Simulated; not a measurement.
# Structure of BeCl₂

BeCl₂, cubic, space group Fm3̄m (No. 225); a = 5.920 Å. This is the relaxed structure, by PBEsol.

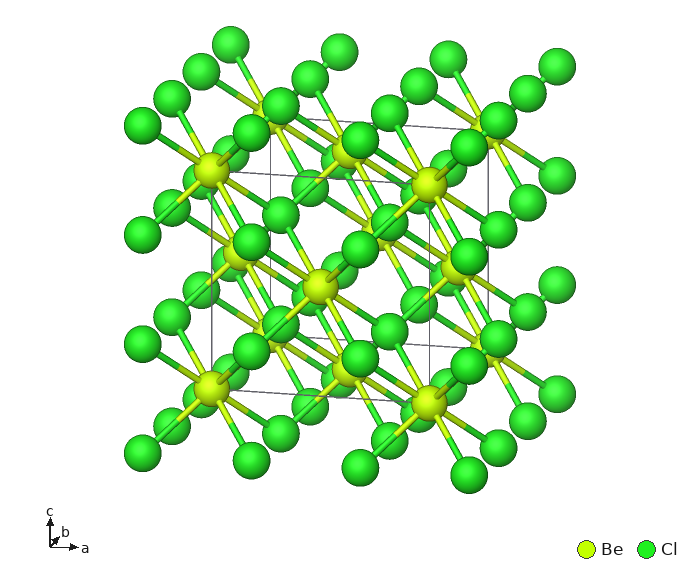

The frame is the conventional cell. Atoms beyond the cell are drawn where they complete the neighbours of those inside.

Each Be has eight Cl neighbours, 2.56 Å away, at the corners of a regular cube. The BeCl₈ cubes share edges with one another. Each Cl is bound to four Be. The bonds link all atoms into one three-dimensional net.

With 4 formula units in a cell of 207.4 Å³ the density is 2.56 g/cm³. This arrangement was built for the calculation; it isn't taken from a measured crystal.

Cost of the run (cell relaxation, PBEsol, BeCl2, 3 atoms, k-mesh 8×8×8, cutoff 420 eV): 0.69 s of wall time on 4 threads of Intel Xeon Platinum 8488C (Sapphire Rapids), shared host.
